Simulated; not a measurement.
# Electrostatic potential of Cl/Mo(100)

A slab of Cl/Mo(100) between vacuum on both sides (RPBE, 5 × 5 k-points in the plane). The curve is the electrostatic potential energy of an electron, averaged over planes parallel to the surface; zero is the Fermi level.

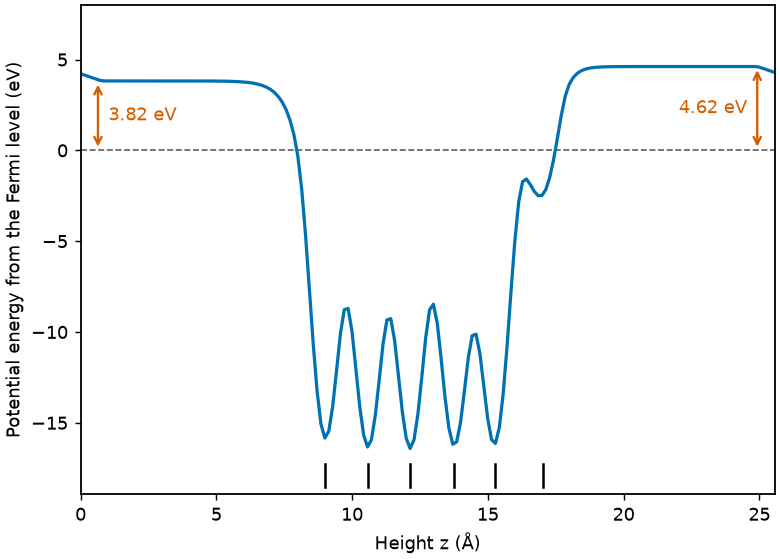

Away from the slab the potential is flat, and its height above the Fermi level is the work function: 4.62 eV on the upper face and 3.82 eV on the lower one. The difference of 0.80 eV is the step that the slab's dipole makes between its two sides. The kink at the cell's edge is the counter-step of the dipole correction. The ticks at the foot mark the six atomic layers, the adsorbate among them, 8.0 Å from the first to the last. There is one Cl atom to 19.8 Å² of surface. Cl sits on the upper face alone, in hollows; whether it would rather sit elsewhere isn't told here. The lower face is bare. Near the atoms the curve depends on how their cores are smoothed; only its flat parts count here. With so few layers the work function can still change by about a tenth of an eV as the slab grows.

Unless a measurement is named, the values are calculated.

Cost of the run (relaxation of atoms and DOS, RPBE, Mo10Cl, 22 atoms, k-mesh 5×5×1, cutoff 420 eV): 4.2 min of wall time on 4 threads of Arm Neoverse V1, shared host.
